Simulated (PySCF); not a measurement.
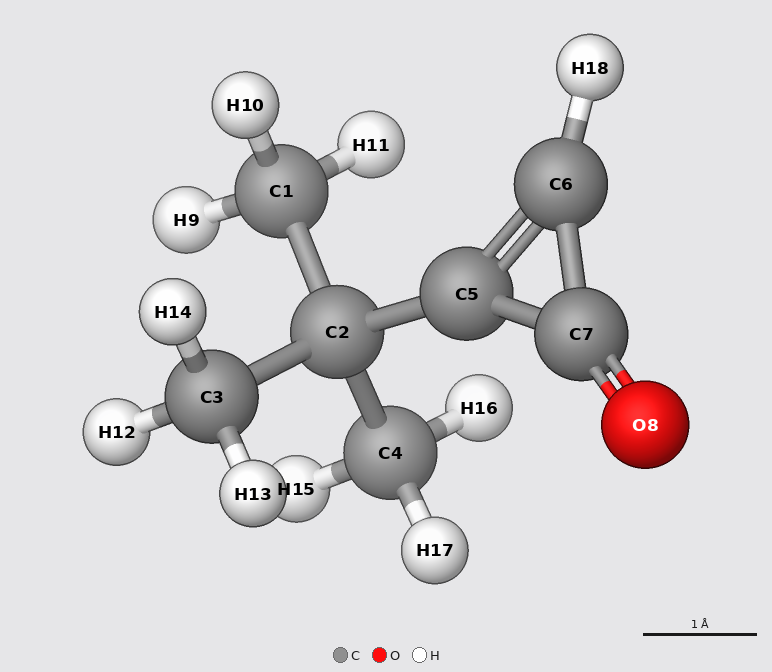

Geometry: an end point of a reaction path computed with GFN2-xTB.

Estimate the angles C1–C2–C5, C2–C1–H9, C2–C3–H12, C2–C3–H13, C2–C5–C6, C2–C5–C7, C3–C2–C5, C5–C6–C7, C5–C7–C6, C6–C5–C7, C6–C7–O8, C7–C6–H18.

| angle | degrees |
| --- | --- |
| C1–C2–C5 | 110.4 |
| C2–C1–H9 | 110.2 |
| C2–C3–H12 | 109.9 |
| C2–C3–H13 | 110.4 |
| C2–C5–C6 | 146.8 |
| C2–C5–C7 | 151.7 |
| C3–C2–C5 | 107.7 |
| C5–C6–C7 | 62.0 |
| C5–C7–C6 | 56.6 |
| C6–C5–C7 | 61.5 |
| C6–C7–O8 | 151.8 |
| C7–C6–H18 | 152.5 |

The PBE0/pcSseg-1 NMR shielding run behind this (18 atoms in its input) took 67 s of wall time on one thread (processor not recorded).
